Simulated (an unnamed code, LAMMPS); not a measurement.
# Free surface of ionic liquid triethylsulfonium formate with water at 300 K (81 atoms) in motion, part 2 of 3

Aim: follow free surface of ionic liquid triethylsulfonium formate with water at 300 K (81 atoms) for a short time with forces from DFT, then look at structure and electrons in the last frame.

unnamed code; Kohn-Sham DFT, revPBE+D3(BJ), PAW (set soft_2), plane waves.

The cell: 21 C, 3 S, 50 H and 7 O. The network of contacts between molecules at the start is that of the classical potential that made the cell. The Brillouin zone is sampled at Γ only, in a cell whose shortest periodic width is 8 Å.

So far. Step 3 (Single point at the start): Neighbours are counted within 1.34 Å (H-C), 1.21 Å (H-O), 1.85 Å (C-C), 1.68 Å (C-O), 2.21 Å (C-S).

### Step 4. Dynamics at 300 K

A Nosé–Hoover thermostat steers the temperature while disturbing the dynamics little. The time step is 0.5 fs, short enough for the stretching of bonds to hydrogen.

Input file input.yaml:

```yaml
crystal:
  lattice:
    - [8.48017, 0.0, 0.0]
    - [0.0, 8.48017, 0.0]
    - [0.0, 0.0, 21.22254]
  atoms:
    [... the 81 atom lines of step 3 ...]
kpoints:
  mp_grid: { grid: [1, 1, 1] }
hamiltonian:
  xc: revpbe
  dispersion: d3bj
scf:
  occupations: { method: gaussian, width: 0.05 }
output:
  forces: true
md:
  timestep: 0.5
  n_steps: 400
  ensemble: nvt_nose_hoover
  temperature: 300
  initial_velocities: maxwell_boltzmann
  seed: 474
```

On the command line:

```sh
$ dft run input.yaml --threads 4 --pin off --max-ram 8192MiB --backend cpu --events-out ev --progress --plain --runs-dir out
```

Numbers of over 12 decimals in the logs are rounded to 6 here.

What it wrote:

```text
Warning: md: disabling space-group detection — thermal motion breaks the input geometry's symmetry, so no spatial operation reduces the k-mesh or symmetrises the density; time reversal is kept, so that k and −k are solved as one point where they differ and the mesh holds both, and exact exchange and, on two spinor components, a DFT+U term hold to it where the run has them: [...]
[...]
Crystal: 81 atoms, lattice volume = 1526.183 Å³
Basis set: ecut = 420 eV, 29823 PW (Γ), exchange–correlation on 120×120×288 points (8 copies of the dense FFT grid, shifted against one another)
Bands: 178, of which v1, the nominal top of the filled ones, is band 97 counted from 1 (96 counted from 0)
Symmetry: 1 space group operations
k-points: 1
[...]
SCF iter   1: F=—  HF=-12793.205869 eV  |F-HF|=—  |Δ(HF+E_count)|=         —  Δρ=5.93e-3  dr2=1.38e0  ethr=1.77e-3  ⟨swp⟩=5.0  Hψ=761  notcnv=0  defer=60
[...]
SCF iter  10: F=-12792.691651 eV  HF=-12792.691651 eV  |F-HF|=4.33e-8  |Δ(HF+E_count)|=   3.45e-7  Δρ=2.28e-6  dr2=5.18e-8  ethr=4.18e-11  ⟨swp⟩=3.0  Hψ=543  notcnv=0
SCF 1 converged in 10 iterations: F = -12792.691651 eV  dr2 = 5.18e-8
[...]
md step     0: t =     0.00 fs  T =   300.0 K  F+E_penalty+E_count = -12792.69165127 eV  E_kin = 3.102240 eV  conserved = -12789.58941129 eV  (10 SCF iters)
[... from here on, the SCF cycles and remarks between the steps are left out ...]
md step     1: t =     0.50 fs  T =   301.3 K  F+E_penalty+E_count = -12792.70525003 eV  E_kin = 3.115864 eV  conserved = -12789.58938566 eV  (8 SCF iters)
md step     2: t =     1.00 fs  T =   305.8 K  F+E_penalty+E_count = -12792.75275485 eV  E_kin = 3.162557 eV  conserved = -12789.59019658 eV  (8 SCF iters)
md step     3: t =     1.50 fs  T =   312.3 K  F+E_penalty+E_count = -12792.82102153 eV  E_kin = 3.229590 eV  conserved = -12789.59142612 eV  (8 SCF iters)
md step     4: t =     2.00 fs  T =   318.9 K  F+E_penalty+E_count = -12792.89035460 eV  E_kin = 3.297889 eV  conserved = -12789.59244892 eV  (9 SCF iters)
md step     5: t =     2.50 fs  T =   324.1 K  F+E_penalty+E_count = -12792.94388628 eV  E_kin = 3.351031 eV  conserved = -12789.59281747 eV  (5 SCF iters)
md step     6: t =     3.00 fs  T =   327.0 K  F+E_penalty+E_count = -12792.97442865 eV  E_kin = 3.381853 eV  conserved = -12789.59250234 eV  (4 SCF iters)
md step     7: t =     3.50 fs  T =   328.2 K  F+E_penalty+E_count = -12792.98528407 eV  E_kin = 3.393342 eV  conserved = -12789.59181811 eV  (4 SCF iters)
md step     8: t =     4.00 fs  T =   328.3 K  F+E_penalty+E_count = -12792.98590685 eV  E_kin = 3.394567 eV  conserved = -12789.59114894 eV  (4 SCF iters)
md step     9: t =     4.50 fs  T =   328.3 K  F+E_penalty+E_count = -12792.98625294 eV  E_kin = 3.395266 eV  conserved = -12789.59071397 eV  (4 SCF iters)
md step    10: t =     5.00 fs  T =   329.0 K  F+E_penalty+E_count = -12792.99329127 eV  E_kin = 3.402392 eV  conserved = -12789.59052686 eV  (8 SCF iters)
md step    11: t =     5.50 fs  T =   330.7 K  F+E_penalty+E_count = -12793.01052965 eV  E_kin = 3.419534 eV  conserved = -12789.59050830 eV  (4 SCF iters)
md step    12: t =     6.00 fs  T =   333.4 K  F+E_penalty+E_count = -12793.03884333 eV  E_kin = 3.447571 eV  conserved = -12789.59065048 eV  (4 SCF iters)
md step    13: t =     6.50 fs  T =   337.0 K  F+E_penalty+E_count = -12793.07641283 eV  E_kin = 3.484588 eV  conserved = -12789.59104846 eV  (4 SCF iters)
md step    14: t =     7.00 fs  T =   340.9 K  F+E_penalty+E_count = -12793.11752383 eV  E_kin = 3.524832 eV  conserved = -12789.59173634 eV  (5 SCF iters)
md step    15: t =     7.50 fs  T =   344.1 K  F+E_penalty+E_count = -12793.15230255 eV  E_kin = 3.558592 eV  conserved = -12789.59255162 eV  (4 SCF iters)
md step    16: t =     8.00 fs  T =   345.7 K  F+E_penalty+E_count = -12793.16926862 eV  E_kin = 3.574692 eV  conserved = -12789.59318530 eV  (4 SCF iters)
md step    17: t =     8.50 fs  T =   344.7 K  F+E_penalty+E_count = -12793.15993890 eV  E_kin = 3.564928 eV  conserved = -12789.59336063 eV  (4 SCF iters)
md step    18: t =     9.00 fs  T =   341.2 K  F+E_penalty+E_count = -12793.12291901 eV  E_kin = 3.528030 eV  conserved = -12789.59295414 eV  (4 SCF iters)
md step    19: t =     9.50 fs  T =   335.7 K  F+E_penalty+E_count = -12793.06572538 eV  E_kin = 3.471483 eV  conserved = -12789.59200375 eV  (4 SCF iters)
md step    20: t =    10.00 fs  T =   329.8 K  F+E_penalty+E_count = -12793.00402666 eV  E_kin = 3.410748 eV  conserved = -12789.59072077 eV  (8 SCF iters)
md step    21: t =    10.50 fs  T =   325.5 K  F+E_penalty+E_count = -12792.95813808 eV  E_kin = 3.365740 eV  conserved = -12789.58950836 eV  (4 SCF iters)
md step    22: t =    11.00 fs  T =   324.4 K  F+E_penalty+E_count = -12792.94654488 eV  E_kin = 3.354428 eV  conserved = -12789.58888298 eV  (4 SCF iters)
md step    23: t =    11.50 fs  T =   327.4 K  F+E_penalty+E_count = -12792.97798336 eV  E_kin = 3.385175 eV  conserved = -12789.58921601 eV  (4 SCF iters)
[...]
md step    32: t =    16.00 fs  T =   362.9 K  F+E_penalty+E_count = -12793.35140591 eV  E_kin = 3.752906 eV  conserved = -12789.59021335 eV  (4 SCF iters, 3 dispersion substeps)
[...]
md step   393: t =   196.50 fs  T =   346.5 K  F+E_penalty+E_count = -12794.30446058 eV  E_kin = 3.583022 eV  conserved = -12789.59460995 eV  (4 SCF iters)
md step   394: t =   197.00 fs  T =   351.8 K  F+E_penalty+E_count = -12794.36287143 eV  E_kin = 3.637889 eV  conserved = -12789.59577178 eV  (4 SCF iters)
md step   395: t =   197.50 fs  T =   355.1 K  F+E_penalty+E_count = -12794.39983700 eV  E_kin = 3.671518 eV  conserved = -12789.59668193 eV  (4 SCF iters)
md step   396: t =   198.00 fs  T =   355.0 K  F+E_penalty+E_count = -12794.40194314 eV  E_kin = 3.670860 eV  conserved = -12789.59699027 eV  (4 SCF iters)
md step   397: t =   198.50 fs  T =   351.2 K  F+E_penalty+E_count = -12794.36517848 eV  E_kin = 3.632077 eV  conserved = -12789.59654927 eV  (3 SCF iters)
md step   398: t =   199.00 fs  T =   344.5 K  F+E_penalty+E_count = -12794.29715444 eV  E_kin = 3.562689 eV  conserved = -12789.59547458 eV  (4 SCF iters)
md step   399: t =   199.50 fs  T =   336.5 K  F+E_penalty+E_count = -12794.21523873 eV  E_kin = 3.479739 eV  conserved = -12789.59411090 eV  (4 SCF iters)
md step   400: t =   200.00 fs  T =   329.2 K  F+E_penalty+E_count = -12794.14111554 eV  E_kin = 3.404452 eV  conserved = -12789.59292442 eV  (8 SCF iters)
SCF converged after 8 iterations
Free energy (F): -12794.141116 eV
[...]
Internal energy: -12794.141116 eV  (E = F + TS)
E sigma→0 (E₀):  -12794.141116 eV
Fermi energy:    -0.197552 eV
[...]
--- Forces (eV/Å), atoms counted from 1 ---
  atom   1  C      0.50039396     1.07821481    -1.62673095
  atom   2  C     -1.03783949    -0.35958641     3.13510270
  atom   3  S      0.26962540    -0.04448159    -0.42932073
  atom   4  C      1.55967315    -0.16076305     0.96244218
  atom   5  C     -0.56669015     0.04053262     1.12330686
  atom   6  C     -0.92105899    -0.22681164    -1.73438764
  atom   7  C      0.58074496    -0.19832514     1.59489736
  atom   8  H     -0.35797773    -0.15575705     0.09080410
  atom   9  H     -0.05268627    -0.40493005    -0.25486424
  atom  10  H      0.29477396     0.71052561    -0.07101553
  atom  11  H      0.14949782    -0.22745496    -0.22177329
  atom  12  H      0.49400485    -0.70747371    -0.65626947
  atom  13  H     -0.55562490    -0.08782712     0.00070328
  atom  14  H     -0.30238737    -0.28797333    -0.46909066
[...]
atom  80  H     -0.35056120     0.30372468    -0.09995924
  atom  81  H      0.43966192    -0.22057338     0.67138911
  max |Σ_I F_I| component: 1.07e-4 eV/Å
--- MD trajectory: 400 steps, t = 0.0 → 200.0 fs ---
  final state: T = 329.2 K   F+E_penalty+E_count = -12794.14111554 eV   E_kin = 3.404452 eV
  conserved energy: peak-to-peak 8.432e-3 eV (1.041e-4 eV/atom) over 200.0 fs
```

Elapsed: 17 min, on 4 threads of Arm Neoverse V2, shared host; peak memory 1.4 GiB.

The program notes that it switched symmetry off.

The trajectory, sampled:

| time (fs) | T (K) | potential (meV/atom) | conserved (meV/atom) |
| --- | --- | --- | --- |
| 0.0 | 300 | 0.0 | 0.00 |
| 13.5 | 354 | -7.1 | -0.05 |
| 26.5 | 351 | -7.0 | 0.00 |
| 40.0 | 331 | -5.2 | -0.01 |
| 53.5 | 313 | -4.1 | -0.05 |
| 66.5 | 303 | -3.9 | 0.00 |
| 80.0 | 325 | -8.1 | -0.05 |
| 93.5 | 332 | -10.4 | -0.01 |
| 106.5 | 336 | -12.4 | -0.07 |
| 120.0 | 333 | -13.2 | -0.06 |
| 133.5 | 321 | -12.9 | -0.04 |
| 146.5 | 306 | -12.0 | -0.05 |
| 160.0 | 290 | -10.9 | -0.05 |
| 173.5 | 316 | -14.7 | -0.04 |
| 186.5 | 357 | -20.7 | -0.08 |
| 200.0 | 329 | -17.9 | -0.04 |

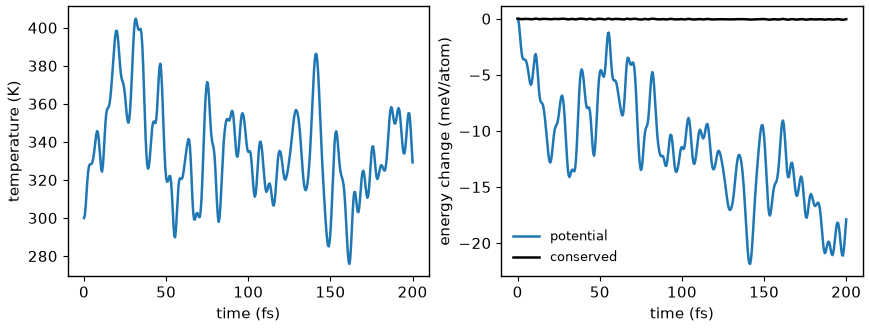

Temperature and energies against time.

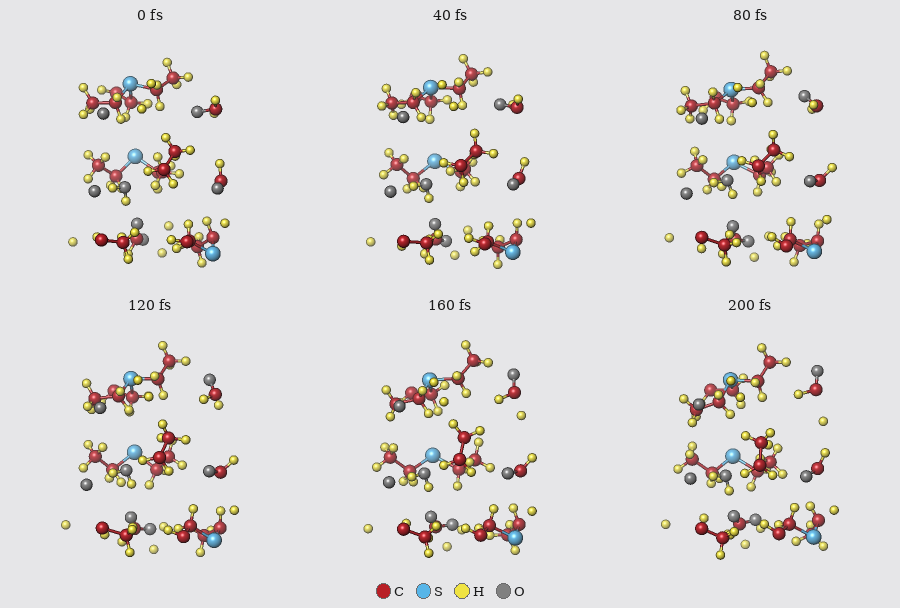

6 frames of the run. Bonds to atoms that aren't drawn are left out.

Mean square displacement from the first frame to the last: C 0.47 Å², S 0.39 Å², H 1.0 Å², O 1.2 Å².

Mean square displacement against time lag:

| time lag (fs) | C (Å²) | H (Å²) | O (Å²) | S (Å²) |
| --- | --- | --- | --- | --- |
| 0.5 | 2.0e-5 | 1.9e-4 | 1.8e-5 | 9.1e-6 |
| 12.5 | 0.00912 | 0.0519 | 0.00991 | 0.00507 |
| 25.0 | 0.0259 | 0.0966 | 0.0359 | 0.0168 |
| 37.5 | 0.0501 | 0.192 | 0.0780 | 0.0308 |
| 50.0 | 0.0776 | 0.277 | 0.133 | 0.0434 |
| 62.5 | 0.106 | 0.371 | 0.199 | 0.0546 |
| 75.0 | 0.136 | 0.444 | 0.273 | 0.0643 |
| 87.5 | 0.168 | 0.513 | 0.352 | 0.0733 |
| 100.0 | 0.203 | 0.576 | 0.437 | 0.0862 |

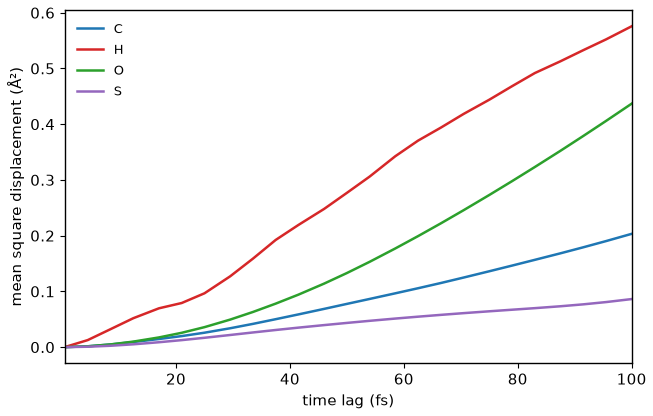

Mean square displacement against time lag.

The drift taken off is the plain mean over atoms, not the centre of mass, so with hydrogen in the cell the heavy atoms' values at short lags are too large.

Over the second half of 200 fs the temperature averages 329 K with swings of 21 K r.m.s. The conserved energy stays within 0.10 meV/atom, peak to peak. From first frame to last O has the largest mean square displacement, 1.2 Å² at the end; the farthest move is 2.39 Å. The run spans 0.20 ps, too short for its means to be equilibrium values.

### Step 5. Distances and neighbours late in the run

The g(r) is a mean over the second half; what follows it is taken at the last frame.

Bonds before and after, by the cutoffs listed below:

| pair | bonds before | bonds after | mean before (Å) | mean after (Å) | spread before (Å) | spread after (Å) |
| --- | --- | --- | --- | --- | --- | --- |
| H-C | 48 | 48 | 1.094 | 1.095 | 0.033 | 0.030 |
| H-O | 2 | 2 | 1.000 | 1.006 | 0.000 | 0.007 |
| C-C | 9 | 9 | 1.525 | 1.536 | 0.027 | 0.033 |
| C-O | 6 | 6 | 1.257 | 1.251 | 0.025 | 0.032 |
| C-S | 9 | 9 | 1.837 | 1.814 | 0.033 | 0.025 |

Mean of 14 frames; normalised to the volume that the atoms fill. g(r), total and by pair (bins of 0.2 Å):

| r (Å) | total | H-H | H-C | H-O | H-S | C-C | C-O |
| --- | --- | --- | --- | --- | --- | --- | --- |
| 0.90 | 0.20 | 0.00 | 0.00 | 1.84 | 0.00 | 0.00 | 0.00 |
| 1.10 | 5.24 | 0.00 | 16.10 | 0.67 | 0.00 | 0.00 | 0.15 |
| 1.30 | 0.50 | 0.00 | 0.04 | 0.00 | 0.00 | 0.00 | 10.79 |
| 1.50 | 0.54 | 0.13 | 0.00 | 0.04 | 0.00 | 7.28 | 0.00 |
| 1.70 | 1.03 | 2.47 | 0.00 | 0.28 | 0.00 | 0.15 | 0.00 |
| 1.90 | 0.97 | 1.56 | 0.02 | 0.70 | 0.00 | 0.00 | 0.00 |
| 2.10 | 1.05 | 0.19 | 2.30 | 2.21 | 0.13 | 0.00 | 0.00 |
| 2.30 | 1.20 | 0.75 | 1.54 | 0.90 | 5.50 | 0.00 | 0.00 |
| 2.50 | 0.95 | 1.60 | 0.22 | 0.88 | 3.53 | 0.00 | 0.00 |
| 2.70 | 0.88 | 1.07 | 0.59 | 0.94 | 1.06 | 0.59 | 0.00 |
| 2.90 | 0.93 | 0.78 | 0.86 | 1.13 | 1.73 | 1.20 | 0.27 |
| 3.10 | 1.00 | 1.14 | 0.81 | 1.13 | 2.06 | 0.31 | 1.27 |
| 3.30 | 0.69 | 0.69 | 0.65 | 0.67 | 1.02 | 0.36 | 1.71 |
| 3.50 | 0.79 | 0.73 | 0.78 | 0.91 | 0.26 | 1.04 | 1.74 |
| 3.70 | 0.94 | 0.86 | 1.00 | 0.99 | 1.30 | 0.83 | 1.35 |
| 3.90 | 1.01 | 1.14 | 0.87 | 1.37 | 0.64 | 0.96 | 1.02 |
| 4.10 | 0.96 | 0.98 | 0.86 | 1.30 | 0.29 | 1.08 | 1.27 |
| 4.30 | 1.02 | 0.91 | 1.14 | 1.24 | 0.45 | 1.36 | 0.96 |
| 4.50 | 1.00 | 0.92 | 1.19 | 1.23 | 0.21 | 1.07 | 0.89 |
| 4.70 | 1.04 | 1.04 | 1.14 | 1.03 | 0.44 | 1.06 | 1.20 |
| 4.90 | 1.04 | 1.00 | 1.12 | 0.91 | 0.73 | 1.18 | 1.35 |
| 5.10 | 0.95 | 0.98 | 0.98 | 0.78 | 0.84 | 0.93 | 1.11 |
| 5.30 | 0.96 | 0.98 | 0.89 | 1.23 | 0.96 | 0.96 | 0.98 |
| 5.50 | 0.89 | 0.94 | 0.85 | 1.00 | 0.66 | 0.85 | 0.90 |
| 5.70 | 0.88 | 0.89 | 0.86 | 1.01 | 0.76 | 0.84 | 0.81 |
| 5.90 | 0.91 | 0.91 | 0.91 | 1.14 | 0.83 | 0.67 | 0.88 |
| 6.10 | 0.87 | 0.88 | 0.83 | 0.91 | 0.79 | 0.84 | 0.91 |
| 6.30 | 0.88 | 0.85 | 0.88 | 0.79 | 1.06 | 0.89 | 1.14 |

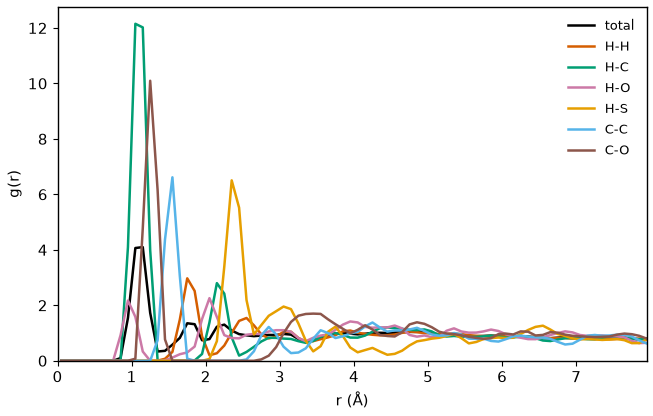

Pair distribution functions, lightly smoothed.

Bonds by pair of elements; cutoffs follow the first minimum of g(r), held within bounds set by covalent radii, and pairs that aren't listed don't count as bonded:

| pair A-B | cutoff (Å) | bonds | mean length (Å) | spread (Å) | shortest (Å) | B about A | A about B |
| --- | --- | --- | --- | --- | --- | --- | --- |
| H-C | 1.34 | 48 | 1.09 | 0.03 | 1.04 | 0.96 | 2.29 |
| H-O | 1.21 | 2 | 1.01 | 0.007 | 0.999 | 0.04 | 0.286 |
| C-C | 1.85 | 9 | 1.54 | 0.033 | 1.47 | 0.857 | 0.857 |
| C-O | 1.73 | 6 | 1.25 | 0.032 | 1.20 | 0.286 | 0.857 |
| C-S | 2.21 | 9 | 1.81 | 0.025 | 1.76 | 0.429 | 3 |

How many atoms have how many bonded neighbours:

| element | mean | 1 | 2 | 3 | 4 |
| --- | --- | --- | --- | --- | --- |
| C | 3.86 | 0 | 0 | 3 | 18 |
| H | 1 | 50 | 0 | 0 | 0 |
| O | 1.14 | 6 | 1 | 0 | 0 |
| S | 3 | 0 | 0 | 3 | 0 |

Bond angles, per cent of each kind in bins of 5°:

| angle (°) | C-C-H | H-C-H | H-C-S |
| --- | --- | --- | --- |
| 95–100 | 0.0 | 0.0 | 22.2 |
| 100–105 | 4.4 | 11.1 | 38.9 |
| 105–110 | 37.8 | 52.8 | 38.9 |
| 110–115 | 37.8 | 27.8 | 0.0 |
| 115–120 | 13.3 | 5.6 | 0.0 |
| 120–125 | 6.7 | 2.8 | 0.0 |

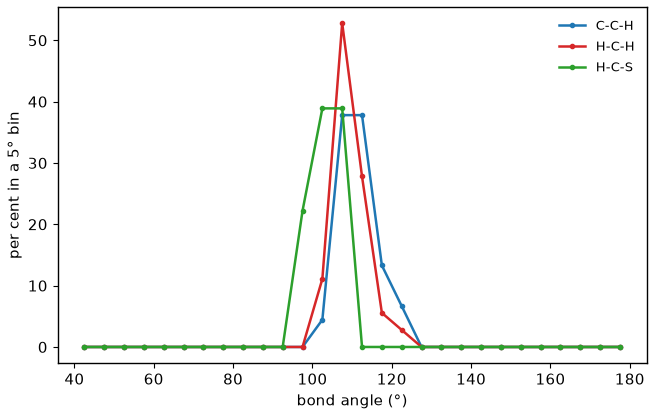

Distributions of the most common bond angles.

Bond angles (no mean is given where the spread exceeds 20°):

| angle | count | mean (°) | spread (°) |
| --- | --- | --- | --- |
| C-C-H | 45 | 111 | 4.7 |
| H-C-H | 36 | 109 | 4 |
| H-C-S | 18 | 104 | 3.8 |
| C-C-S | 9 | 111 | 5.4 |
| C-S-C | 9 | 101 | 3.4 |

Bond length by coordination (bonds to H left out):

| element | coordination | atoms | mean bond length (Å) |
| --- | --- | --- | --- |
| C | 3 | 3 | 1.25 |
| C | 4 | 18 | 1.63 |
| O | 1 | 6 | 1.25 |

With the cutoffs above, 86 % of C atoms have 4, all H atoms have 1, 86 % of O atoms have 1 and all S atoms have 3 bonded neighbours. The C-C-H angle averages 111° with a spread of 5°.

(Continued in part 3 of 3.)

[Logs are printed without paths, hosts, clocks, repeated set-up lines and the standing remarks that a program may print on its own settings, such as how far it seeks lower states.]

[Hosts, paths, dates, database ids (printed as entryN), source tags and the programs' standing remarks are cut or masked in the printed files.]
